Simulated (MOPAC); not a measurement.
**Frequency calculation of Si3H7 (part 1 of 3)**

Si3H7, multiplicity 2, SMILES [SiH3][SiH][SiH3], computed with MNDO, unrestricted (MOPAC 23.2.5).

The geometry was optimised with MNDO.

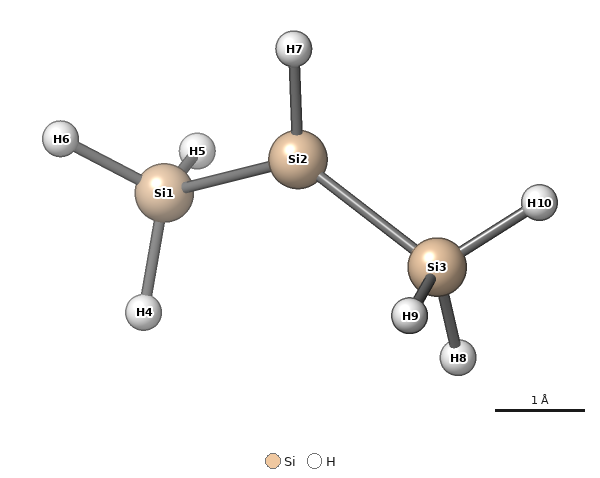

Fig. 1: The input geometry (ball-and-stick view, seen at a tilt; atoms are numbered from 1 in the order of the input). Bond lengths as drawn: H–Si 1.37 to 1.38 Å and Si–Si 2.10 Å.

Input (h7si3.mop)
```
THERMO(200,600,200) FORCE UHF MNDO AUX(PRECISION=9) THREADS=1
job H7Si3

Si    -1.246642 1     0.764256 1    -1.226939 1
Si     0.582038 1     0.220240 1    -0.344185 1
Si     0.997291 1    -1.095758 1     1.241621 1
H     -2.282180 1     0.595762 1    -0.336839 1
H     -1.493363 1    -0.016841 1    -2.331427 1
H     -1.226350 1     2.081836 1    -1.617942 1
H      1.691114 1     0.824688 1    -0.895719 1
H     -0.059124 1    -1.952558 1     1.448812 1
H      1.216997 1    -0.390972 1     2.401568 1
H      2.113958 1    -1.849105 1     0.968059 1
```

Machine: 1 thread of Arm Neoverse N1, 90 GiB of memory available, shared host.

Launched with:
```bash
mopac h7si3.mop
```

Log
```
MOPAC v23.2.5
MNDO CALCULATION RESULTS

 *  MNDO       - The MNDO Hamiltonian to be used
 *  UHF        - UNRESTRICTED HARTREE-FOCK CALCULATION
 *  FORCE      - FORCE CALCULATION SPECIFIED
 *  THREADS=1  - MULTI-THREADING NOT USED
 *  AUX        - OUTPUT AUXILIARY INFORMATION
 *  THERMO     - THERMODYNAMIC QUANTITIES TO BE CALCULATED
THERMO(200,600,200) FORCE UHF MNDO AUX(PRECISION=9) THREADS=1
 job H7Si3

   ATOM   CHEMICAL          X               Y               Z
  NUMBER   SYMBOL      (ANGSTROMS)     (ANGSTROMS)     (ANGSTROMS)

     1      Si         -1.24664200  *   0.76425600  *  -1.22693900  *
     2      Si          0.58203800  *   0.22024000  *  -0.34418500  *
     3      Si          0.99729100  *  -1.09575800  *   1.24162100  *
     4       H         -2.28218000  *   0.59576200  *  -0.33683900  *
     5       H         -1.49336300  *  -0.01684100  *  -2.33142700  *
     6       H         -1.22635000  *   2.08183600  *  -1.61794200  *
     7       H          1.69111400  *   0.82468800  *  -0.89571900  *
     8       H         -0.05912400  *  -1.95255800  *   1.44881200  *
     9       H          1.21699700  *  -0.39097200  *   2.40156800  *
    10       H          2.11395800  *  -1.84910500  *   0.96805900  *

          CARTESIAN COORDINATES

    NO.       ATOM           X           Y           Z

     1        Si         -1.2466      0.7643     -1.2269
     2        Si          0.5820      0.2202     -0.3442
     3        Si          0.9973     -1.0958      1.2416
     4         H         -2.2822      0.5958     -0.3368
     5         H         -1.4934     -0.0168     -2.3314
     6         H         -1.2264      2.0818     -1.6179
     7         H          1.6911      0.8247     -0.8957
     8         H         -0.0591     -1.9526      1.4488
     9         H          1.2170     -0.3910      2.4016
    10         H          2.1140     -1.8491      0.9681

           Empirical Formula: H7 Si3  =    10 atoms

      MOLECULAR POINT GROUP   :   C2

          UHF CALCULATION, NO. OF ALPHA ELECTRONS =   10
                           NO. OF BETA  ELECTRONS =    9

          HEAT OF FORMATION =      39.523929 KCALS/MOLE

          CARTESIAN COORDINATE DERIVATIVES

   NUMBER  ATOM         X            Y            Z

     1      Si      0.006511     0.008069     0.003347
     2      Si      0.004721    -0.011357    -0.004015
     3      Si      0.007202     0.005984     0.000930
     4       H     -0.001696     0.004414     0.003672
     5       H     -0.003223    -0.010007     0.011121
     6       H     -0.000724    -0.002750    -0.009201
     7       H     -0.005171     0.013793    -0.001782
     8       H      0.005723    -0.006616    -0.011898
     9       H      0.003317    -0.008321     0.013293
    10       H     -0.016662     0.006791    -0.005466

 DIPOLE           X         Y         Z       TOTAL
 POINT-CHG.    -0.564     1.223    -0.002     1.347
 HYBRID         0.485    -1.050     0.001     1.157
 SUM           -0.079     0.173    -0.001     0.190

          GRADIENT NORM =   0.04226

          MOLECULAR WEIGHT =   91.31

          ROTATIONAL CONSTANTS IN CM(-1)

          A =    0.58183606   B =    0.06906542   C =    0.06409670

           PRINCIPAL MOMENTS OF INERTIA IN UNITS OF 10**(-40)*GRAM-CM**2

          A =       48.1111   B =      405.3078   C =      436.7269

          ORIENTATION OF MOLECULE IN FORCE CALCULATION

    NO.       ATOM         X         Y         Z

     1         Si      -1.8527   -0.5423   -0.0000
     2         Si       0.2495   -0.5423   -0.0000
     3         Si       1.6172    1.0541   -0.0000
     4          H      -2.3361    0.6256   -0.5435
     5          H      -2.3290   -0.6517    1.2853
     6          H      -2.3402   -1.5939   -0.7388
     7          H       0.8263   -1.7941    0.0009
     8          H       1.0070    2.2142    0.4180
     9          H       2.1130    1.2577   -1.2662
    10          H       2.6687    0.7930    0.8459

    FIRST DERIVATIVES WILL BE USED IN THE CALCULATION OF SECOND DERIVATIVES

          ESTIMATED TIME TO COMPLETE CALCULATION =        0.47 SECONDS

    FOR POINT-GROUP C2   THERE ARE   2 UNIQUE SYMMETRY FUNCTIONS.

 STEP:   1 TIME =     0.01 SECS, INTEGRAL =      0.01 TIME LEFT: 172799.98
 STEP:   2 TIME =     0.00 SECS, INTEGRAL =      0.01 TIME LEFT: 172799.98
 STEP:   3 TIME =     0.00 SECS, INTEGRAL =      0.02 TIME LEFT: 172799.98
 STEP:   4 TIME =     0.00 SECS, INTEGRAL =      0.02 TIME LEFT: 172799.97
 STEP:   5 TIME =     0.00 SECS, INTEGRAL =      0.02 TIME LEFT: 172799.97
 STEP:   6 TIME =     0.00 SECS, INTEGRAL =      0.03 TIME LEFT: 172799.96
 STEP:   7                       INTEGRAL =      0.03 TIME LEFT: 172799.96
 STEP:   8                       INTEGRAL =      0.03 TIME LEFT: 172799.96
 STEP:   9                       INTEGRAL =      0.03 TIME LEFT: 172799.96
 STEP:  10 TIME =     0.00 SECS, INTEGRAL =      0.03 TIME LEFT: 172799.96
 STEP:  11 TIME =     0.00 SECS, INTEGRAL =      0.04 TIME LEFT: 172799.96
 STEP:  12 TIME =     0.00 SECS, INTEGRAL =      0.04 TIME LEFT: 172799.95
 STEP:  13 TIME =     0.00 SECS, INTEGRAL =      0.04 TIME LEFT: 172799.95
 STEP:  14 TIME =     0.00 SECS, INTEGRAL =      0.05 TIME LEFT: 172799.95
 STEP:  15 TIME =     0.00 SECS, INTEGRAL =      0.05 TIME LEFT: 172799.94
 STEP:  16 TIME =     0.01 SECS, INTEGRAL =      0.06 TIME LEFT: 172799.93
 STEP:  17 TIME =     0.01 SECS, INTEGRAL =      0.07 TIME LEFT: 172799.93
 STEP:  18 TIME =     0.00 SECS, INTEGRAL =      0.07 TIME LEFT: 172799.92
 STEP:  19 TIME =     0.00 SECS, INTEGRAL =      0.07 TIME LEFT: 172799.92
 STEP:  20 TIME =     0.00 SECS, INTEGRAL =      0.07 TIME LEFT: 172799.92
 STEP:  21 TIME =     0.01 SECS, INTEGRAL =      0.08 TIME LEFT: 172799.91
 STEP:  22                       INTEGRAL =      0.08 TIME LEFT: 172799.91
 STEP:  23                       INTEGRAL =      0.08 TIME LEFT: 172799.91
 STEP:  24                       INTEGRAL =      0.08 TIME LEFT: 172799.91
 STEP:  25                       INTEGRAL =      0.08 TIME LEFT: 172799.91
 STEP:  26                       INTEGRAL =      0.08 TIME LEFT: 172799.91
 STEP:  27                       INTEGRAL =      0.08 TIME LEFT: 172799.91
 STEP:  28                       INTEGRAL =      0.08 TIME LEFT: 172799.91
 STEP:  29                       INTEGRAL =      0.08 TIME LEFT: 172799.91
 STEP:  30                       INTEGRAL =      0.08 TIME LEFT: 172799.91

(To convert to Hartree/Bohr^2, multiply by (10^(-21) x N x a0^2)/(4.184 x 627.51) =  0.0642)

           FORCE MATRIX IN MILLIDYNES/ANGSTROM

                 Si  1      Si  2      Si  3       H  4       H  5       H  6
 ------------------------------------------------------------------------------
    Si    1   8.082877
    Si    2   1.775034   5.696489
    Si    3   0.330121   1.775472   8.082877
     H    4   3.040054   0.177892   0.062205   3.201503
     H    5   3.051851   0.178659   0.053742   0.238766   3.208607
     H    6   3.058523   0.187436   0.049672   0.238184   0.238184   3.215106
     H    7   0.140904   3.195106   0.140838   0.007345   0.009319   0.009857
     H    8   0.062539   0.178258   3.039681   0.016189   0.011305   0.009234
     H    9   0.053565   0.179153   3.051701   0.010913   0.008434   0.008843
     H   10   0.049983   0.186502   3.058379   0.009221   0.009019   0.007999

                  H  7       H  8       H  9       H 10
 ------------------------------------------------------
     H    7   3.286456
     H    8   0.007443   3.201503
     H    9   0.009550   0.238766   3.208607
     H   10   0.009903   0.238184   0.238184   3.215106

          HEAT OF FORMATION =      39.523929 KCALS/MOLE

          ZERO POINT ENERGY      38.037 KCAL/MOL

         NOTE: SYSTEM IS NOT A GROUND STATE, THEREFORE ZERO POINT
         ENERGY IS NOT MEANINGFULL. ZERO POINT ENERGY PRINTED
         DOES NOT INCLUDE THE  2 IMAGINARY FREQUENCIES

           NORMAL COORDINATE ANALYSIS (Total motion = 1 Angstrom)

   Root No.       1         2         3         4         5         6         7         8

                 1 A       1 B       2 A       2 B       3 A       3 B       4 A       4 B

                 -32.6     -19.4     123.2     341.8     402.0     522.9     536.5     557.1

           1    0.0027    0.0002   -0.0364    0.0001    0.0932    0.0152   -0.0008   -0.0451
           2    0.0041    0.0001   -0.0544    0.0004    0.0062   -0.0139   -0.0002   -0.0042
           3   -0.0041   -0.0135   -0.0013    0.0062   -0.0008    0.0012   -0.0158    0.0026
           4    0.0027   -0.0003   -0.0335   -0.0001   -0.0328   -0.0239    0.0007    0.0721
           5   -0.0058   -0.0001    0.0728   -0.0000    0.0714   -0.0110   -0.0012    0.0331
           6    0.0000    0.0288    0.0002   -0.0397    0.0002   -0.0017    0.0000   -0.0039
           7   -0.0048    0.0002    0.0650    0.0004   -0.0654   -0.0007    0.0003   -0.0326
           8    0.0006    0.0000   -0.0077   -0.0002   -0.0667    0.0206    0.0010   -0.0314
           9    0.0041   -0.0135    0.0012    0.0062    0.0006    0.0006    0.0158    0.0023
          10    0.0142    0.0091   -0.1276   -0.0415   -0.0019    0.2036   -0.0903    0.0690
          11   -0.0595    0.0585   -0.1093   -0.0003   -0.0324    0.0645   -0.0021    0.0373
          12   -0.1515    0.1040   -0.0381    0.0427   -0.0002   -0.0046    0.0621   -0.0073
          13   -0.0019   -0.0263   -0.0253    0.0871    0.1163   -0.0211    0.2181   -0.0807
          14    0.1695   -0.1415   -0.0495   -0.0034   -0.0269    0.0555    0.0020    0.0284
          15    0.0084   -0.0355    0.0033    0.0391    0.0060   -0.0058    0.0680   -0.0104
          16   -0.0044    0.0179    0.0399   -0.0440    0.1736   -0.1450   -0.1296   -0.0992
          17   -0.0844    0.0798   -0.1159   -0.0007   -0.0351    0.0614    0.0053    0.0317
          18    0.1265   -0.1386    0.0351    0.0374    0.0028    0.0013    0.0638   -0.0076
          19    0.0026   -0.0021   -0.0327   -0.0095   -0.0319    0.0626    0.0009    0.2633
          20   -0.0057   -0.0010    0.0711   -0.0043    0.0694    0.0288   -0.0010    0.1211
          21    0.0001    0.0900    0.0005    0.5218    0.0007    0.0153    0.0001    0.0224
          22    0.0364    0.0500    0.1660   -0.0273    0.0257    0.1817    0.0596    0.0734
          23   -0.0499   -0.0307    0.0260   -0.0313   -0.0193    0.1128    0.0676    0.0282
          24    0.1528    0.1028    0.0373    0.0428   -0.0008   -0.0051   -0.0622   -0.0076
          25   -0.1285   -0.1236    0.0542    0.0541   -0.0549    0.0280   -0.1439   -0.0311
          26    0.1126    0.0712   -0.0135    0.0684   -0.1065   -0.0523   -0.1637   -0.0798
          27   -0.0086   -0.0355   -0.0035    0.0391   -0.0062   -0.0065   -0.0680   -0.0107
          28    0.0676    0.0718    0.0620   -0.0292   -0.0865   -0.0475    0.0801   -0.0404
          29   -0.0521   -0.0379   -0.1054   -0.0330   -0.1543   -0.1501    0.1028   -0.0961
          30   -0.1277   -0.1376   -0.0349    0.0375   -0.0024    0.0005   -0.0638   -0.0080

   Root No.       9        10        11        12        13        14        15        16

                 5 B       5 A       6 B       7 B       6 A       7 A       8 B       9 B

                 579.0     592.5     660.8     953.2     955.7     957.8     961.0     965.7

           1   -0.0024    0.0054    0.0096   -0.0011    0.0009   -0.0006    0.0034   -0.0141
           2   -0.0011   -0.0176    0.0121   -0.0110   -0.0102   -0.0064   -0.0005    0.0010
           3   -0.0158    0.0002   -0.0005    0.0002   -0.0060    0.0091   -0.0109   -0.0022
           4    0.0040   -0.0103   -0.0400    0.0007   -0.0006   -0.0002    0.0008   -0.0031
           5    0.0018    0.0225   -0.0184    0.0003    0.0014    0.0006    0.0004   -0.0014
           6    0.0224   -0.0004    0.0001    0.0000    0.0001    0.0001    0.0015   -0.0001
           7   -0.0024    0.0098    0.0154   -0.0091    0.0072    0.0052    0.0018   -0.0085
           8   -0.0011   -0.0155   -0.0006    0.0063   -0.0074   -0.0035    0.0030   -0.0114
           9   -0.0158    0.0002   -0.0002    0.0004    0.0060   -0.0092   -0.0109   -0.0023
          10   -0.0661    0.2099   -0.0997   -0.0500   -0.0346   -0.0486   -0.0130    0.1497
          11    0.0019    0.0650   -0.0268    0.0162    0.0691   -0.0720    0.0836    0.0691
          12    0.0485   -0.0074    0.0099    0.0921    0.1914   -0.0990    0.1850    0.0133
          13    0.1988   -0.0161    0.0085    0.0184   -0.0413    0.0643   -0.0929    0.1317
          14    0.0037    0.0432   -0.0111    0.2235    0.2130    0.1049    0.0323   -0.0124
          15    0.0607   -0.0026   -0.0008    0.0265    0.0001    0.0383   -0.0386    0.0465
          16   -0.1380   -0.1790    0.0710    0.0605    0.0561    0.0004    0.0022    0.1516
          17    0.0151    0.0652   -0.0177    0.0555   -0.0171    0.1306   -0.1045   -0.0746
          18    0.0525    0.0053   -0.0025   -0.1277   -0.0249   -0.1867    0.1402    0.0058
          19    0.0170   -0.0101    0.4937   -0.0077   -0.0006   -0.0002   -0.0058    0.0156
          20    0.0078    0.0224    0.2271   -0.0036    0.0010    0.0005   -0.0027    0.0072
          21   -0.0662   -0.0013    0.0023   -0.0015    0.0002    0.0002   -0.0048   -0.0031
          22   -0.0416   -0.1855   -0.0852   -0.0203   -0.0300    0.0859    0.0548    0.1503
          23   -0.0514   -0.1176   -0.0583   -0.0486    0.0711   -0.0100   -0.0642    0.0689
          24    0.0484    0.0095    0.0102    0.0925   -0.1916    0.0990    0.1848    0.0132
          25    0.1320   -0.0230   -0.0026    0.1822   -0.1344   -0.1213   -0.0358    0.0761
          26    0.1485    0.0418    0.0137   -0.1317    0.1693    0.0188   -0.0916    0.1084
          27    0.0606    0.0031   -0.0004    0.0269   -0.0002   -0.0385   -0.0385    0.0464
          28   -0.0783    0.0672    0.0326    0.0817   -0.0234   -0.0996   -0.0779    0.0420
          29   -0.1146    0.1773    0.0653    0.0098   -0.0539    0.0850    0.0695    0.1641
          30    0.0525   -0.0059   -0.0020   -0.1278    0.0247    0.1868    0.1400    0.0058

   Root No.      17        18        19        20        21        22        23        24

                 8 A      10 B       9 A      10 A      11 B      12 B      11 A      12 A

                1004.6    2335.8    2337.1    2340.1    2340.3    2371.7    2378.8    2389.2
```

Timing: the MOPAC run behind this (10 atoms in its input) took 0.12 s (wall time) on one thread of Arm Neoverse N1. The machine was shared, so the time is rough.
